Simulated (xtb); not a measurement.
**One shape, several levels: C2H5NOSi (SMILES C/N=C1\O[SiH2]1)**

We compute a comparison of 3 runs (GFN-FF, GFN2-xTB, GFN1-xTB) of C2H5NOSi. 

The results are computed with xtb 6.7.1.

5 further runs of the same task are left out: 3 that didn't finish, 2 set aside as unsound or not needed.

## 1. The system as given

The species is C2H5NOSi (10 atoms), meant as a singlet with charge 0. As SMILES, `C/N=C1\O[SiH2]1`. The shape was relaxed beforehand at GFN2-xTB.

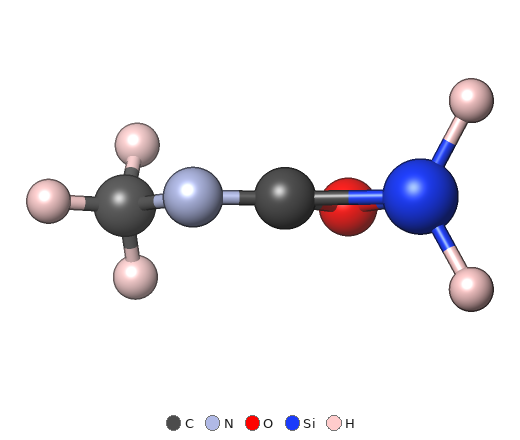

The structure, seen from a chosen angle (carbon dark grey, nitrogen light blue, oxygen red, silicon blue, hydrogen pink).

## 2. Energy and gradient at GFN-FF (run 1)

Contents of struc.tmol:

```
$coord
     -3.553442894472      0.142557159390      0.568134821012  c
     -1.560212690549     -1.244441344850     -0.690144988248  n
      0.671580318800     -0.603068298152     -0.511926807161  c
      1.919328684368      1.397739707532      0.778606847594  o
      4.086515736968     -0.355688030629     -0.770518819781  si
     -3.633431221876      2.090105123977     -0.108198158992  h
     -3.252143071436      0.187678150067      2.608572273255  h
     -5.327772893298     -0.810235193742      0.148175315158  h
      5.157374398914      0.940539368940     -2.927144193071  h
      5.649237983810     -1.842131482451      0.909923915995  h
$end
```

Command:

```bash
$ xtb struc.tmol --grad --gff > out.txt 2> xtb.err
```

What it wrote:

```text
* xtb version 6.7.1
[...]
         ::                     SUMMARY                     ::
         :::::::::::::::::::::::::::::::::::::::::::::::::::::
         :: total energy              -1.561691334890 Eh    ::
         :: gradient norm              0.101915554726 Eh/a0 ::
         ::.................................................::
         :: bond energy               -1.616833409578 Eh    ::
         :: angle energy               0.052990995944 Eh    ::
         :: torsion energy             0.001855148323 Eh    ::
         :: repulsion energy           0.069463215096 Eh    ::
         :: electrostat energy        -0.063983760477 Eh    ::
         :: dispersion energy         -0.004197907014 Eh    ::
         :: HB energy                  0.000000000000 Eh    ::
         :: XB energy                  0.000000000000 Eh    ::
         :: bonded atm energy         -0.000985617184 Eh    ::
         :: external energy            0.000000000000 Eh    ::
         :: add. restraining           0.000000000000 Eh    ::
         :: total charge               0.000000000000 e     ::
[...]
molecular dipole:
                 x           y           z       tot (Debye)
 q only:        0.080      -0.237      -0.183       0.787
           -------------------------------------------------
          | TOTAL ENERGY               -1.561691334890 Eh   |
          | GRADIENT NORM               0.101915554726 Eh/α |
           -------------------------------------------------
########################################################################
[WARNING] Runtime exception occurred
-1- gfnff_setup: Could not read topology file.
########################################################################
[...]
```

Standard error:

```text
normal termination of xtb
```

It took 0.014 s on 1 thread of Arm Neoverse V1, shared host.

## 3. Energy and gradient at GFN2-xTB (run 2)

Contents of coord:

```
$coord
     -3.553442894472      0.142557159390      0.568134821012  c
     -1.560212690549     -1.244441344850     -0.690144988248  n
      0.671580318800     -0.603068298152     -0.511926807161  c
      1.919328684368      1.397739707532      0.778606847594  o
      4.086515736968     -0.355688030629     -0.770518819781  si
     -3.633431221876      2.090105123977     -0.108198158992  h
     -3.252143071436      0.187678150067      2.608572273255  h
     -5.327772893298     -0.810235193742      0.148175315158  h
      5.157374398914      0.940539368940     -2.927144193071  h
      5.649237983810     -1.842131482451      0.909923915995  h
$end
```

Command:

```bash
$ xtb coord --grad --json | tee run.log
```

What it wrote:

```text
* xtb version 6.7.1
[...]
          :  # basis functions                  31          :
[...]
          :  # electrons                        28          :
[...]
          :  Hamiltonian                  GFN2-xTB          :
[...]
          :  net charge                          0          :
          :  unpaired electrons                  0          :
[...]
   *** convergence criteria satisfied after 13 iterations ***
[...]
         ::                     SUMMARY                     ::
         :::::::::::::::::::::::::::::::::::::::::::::::::::::
         :: total energy             -15.518329605470 Eh    ::
         :: gradient norm              0.000254295509 Eh/a0 ::
         :: HOMO-LUMO gap              3.562410634661 eV    ::
         ::.................................................::
         :: SCC energy               -15.692511916306 Eh    ::
         :: -> isotropic ES            0.045756593180 Eh    ::
         :: -> anisotropic ES         -0.001152211408 Eh    ::
         :: -> anisotropic XC          0.009469058637 Eh    ::
         :: -> dispersion             -0.005368862273 Eh    ::
         :: repulsion energy           0.174182310836 Eh    ::
         :: add. restraining           0.000000000000 Eh    ::
         :: total charge              -0.000000000000 e     ::
         :::::::::::::::::::::::::::::::::::::::::::::::::::::
[...]
        14        2.0000           -0.3644182              -9.9163 (HOMO)
        15                         -0.2335020              -6.3539 (LUMO)
[...]
     #   Z          covCN         q      C6AA      α(0)
     1   6          3.715    -0.017    21.003     6.547
     2   7          1.819    -0.236    27.013     7.701
     3   6          2.677     0.124    25.259     8.224
     4   8          1.616    -0.403    20.937     6.176
     5  14          3.496     0.496   100.844    19.441
     6   1          0.924     0.044     2.400     2.423
     7   1          0.924     0.043     2.406     2.426
     8   1          0.925     0.049     2.337     2.391
     9   1          0.922    -0.050     4.081     3.159
    10   1          0.922    -0.049     4.080     3.159
[...]
molecular dipole:
                 x           y           z       tot (Debye)
 q only:        0.669      -0.419      -0.391
   full:        0.921      -0.014      -0.130       2.363
molecular quadrupole (traceless):
[...]
          | TOTAL ENERGY              -15.518329605470 Eh   |
          | GRADIENT NORM               0.000254295509 Eh/α |
          | HOMO-LUMO GAP               3.562410634661 eV   |
           -------------------------------------------------
[...]
```

Standard error:

```text
normal termination of xtb
```

Wall time 0.026 s (1 thread of Arm Neoverse V1, shared host).

## 4. The charge distribution at GFN1-xTB (run 3)

Contents of xcontrol:

```
$chrg 0
$spin 0
$end
```

Contents of input.sdf:

```

     RDKit          3D

 10 10  0  0  0  0  0  0  0  0999 V2000
   -1.8804    0.0754    0.3006 C   0  0  0  0  0  0  0  0  0  0  0  0
   -0.8256   -0.6585   -0.3652 N   0  0  0  0  0  0  0  0  0  0  0  0
    0.3554   -0.3191   -0.2709 C   0  0  0  0  0  0  0  0  0  0  0  0
    1.0157    0.7397    0.4120 O   0  0  0  0  0  0  0  0  0  0  0  0
    2.1625   -0.1882   -0.4077 Si  0  0  0  0  0  4  0  0  0  0  0  0
   -1.9227    1.1060   -0.0573 H   0  0  0  0  0  0  0  0  0  0  0  0
   -1.7210    0.0993    1.3804 H   0  0  0  0  0  0  0  0  0  0  0  0
   -2.8193   -0.4288    0.0784 H   0  0  0  0  0  0  0  0  0  0  0  0
    2.7292    0.4977   -1.5490 H   0  0  0  0  0  0  0  0  0  0  0  0
    2.9894   -0.9748    0.4815 H   0  0  0  0  0  0  0  0  0  0  0  0
  2  1  1  0
  3  2  2  0
  4  3  1  0
  5  4  1  0
  5  3  1  0
  6  1  1  0
  7  1  1  0
  8  1  1  0
  9  5  1  0
 10  5  1  0
M  END
$$$$
```

Command:

```bash
$ xtb --json -I xcontrol --lmo --gfn 1 -- input.sdf > xtb.out
```

What it wrote:

```text
* xtb version 6.7.1
[...]
          :  # basis functions                  36          :
[...]
          :  # electrons                        28          :
[...]
          :  Hamiltonian                  GFN1-xTB          :
[...]
          :  net charge                          0          :
          :  unpaired electrons                  0          :
[...]
   *** convergence criteria satisfied after 11 iterations ***
[...]
         ::                     SUMMARY                     ::
         :::::::::::::::::::::::::::::::::::::::::::::::::::::
         :: total energy             -16.653599973014 Eh    ::
         :: gradient norm              0.056319696225 Eh/a0 ::
         :: HOMO-LUMO gap              3.829265707317 eV    ::
         ::.................................................::
         :: SCC energy               -16.820801129008 Eh    ::
         :: -> electrostatic           0.050725248986 Eh    ::
         :: repulsion energy           0.170218357363 Eh    ::
         :: dispersion energy         -0.003017201369 Eh    ::
         :: halogen bond corr.         0.000000000000 Eh    ::
         :: add. restraining           0.000000000000 Eh    ::
         :: total charge              -0.000000000000 e     ::
         :::::::::::::::::::::::::::::::::::::::::::::::::::::
[...]
        14        2.0000           -0.3991084             -10.8603 (HOMO)
        15                         -0.2583854              -7.0310 (LUMO)
[...]
     #   Z sym  total        # sym  WBO       # sym  WBO       # sym  WBO
 ---------------------------------------------------------------------------
     1   6      3.970 --     8      0.992     7      0.977     6      0.976
                             2      0.967
     2   7      3.088 --     3      1.884     1      0.967     4      0.120
     3   6      3.818 --     2      1.884     5      0.983     4      0.853
     4   8      2.292 --     5      1.290     3      0.853     2      0.120
     5  14      4.244 --     4      1.290     3      0.983    10      0.923
                             9      0.923
     6   1      1.005 --     1      0.976
     7   1      1.005 --     1      0.977
     8   1      1.022 --     1      0.992
     9   1      0.997 --     5      0.923
    10   1      0.997 --     5      0.923
 ---------------------------------------------------------------------------
[...]
          | TOTAL ENERGY              -16.653599973014 Eh   |
          | GRADIENT NORM               0.056319696225 Eh/α |
          | HOMO-LUMO GAP               3.829265707317 eV   |
           -------------------------------------------------
[...]
```

Standard error:

```text
normal termination of xtb
```

Run time: 0.03 s. Hardware: 1 thread of Arm Neoverse V1, shared host.

Atomic charges (e):

```
atom  Mulliken
  C1    +0.073
  N2    -0.356
  C3    +0.318
  O4    -0.436
 Si5    +0.379
  H6    +0.035
  H7    +0.035
  H8    +0.019
  H9    -0.033
 H10    -0.033
```

## 5. The series

```
run     level        task  energy (Eh)  dipole moment (D)  dispersion energy (kJ/mol)  largest force (eV/Å)  wall time
  1    GFN-FF    gradient    -1.561691               0.79                      -11.02                 3.210    0.014 s
  2  GFN2-xTB    gradient   -15.518330               2.36                      -14.10                 0.007    0.026 s
  3  GFN1-xTB  properties   -16.653600               2.36                       -7.92                     –     0.03 s
```

## 6. What came out

| quantity | value |
| --- | --- |
| run 3: total energy | -16.65360 Eh |
| run 3: dipole moment | 2.36 D |
| run 3: HOMO energy | -10.86 eV |
| run 3: LUMO energy | -7.03 eV |
| run 3: HOMO–LUMO gap | 3.83 eV |
| run 3: dispersion energy | -7.92 kJ/mol |

**Reading.** The dipole moment (its size) runs from 0.79 D (GFN-FF) to 2.36 D (GFN2-xTB). Force-field and semi-empirical energies have zeros of their own, so their totals don't compare. All runs together took 0.07 s, the longest 0.03 s.
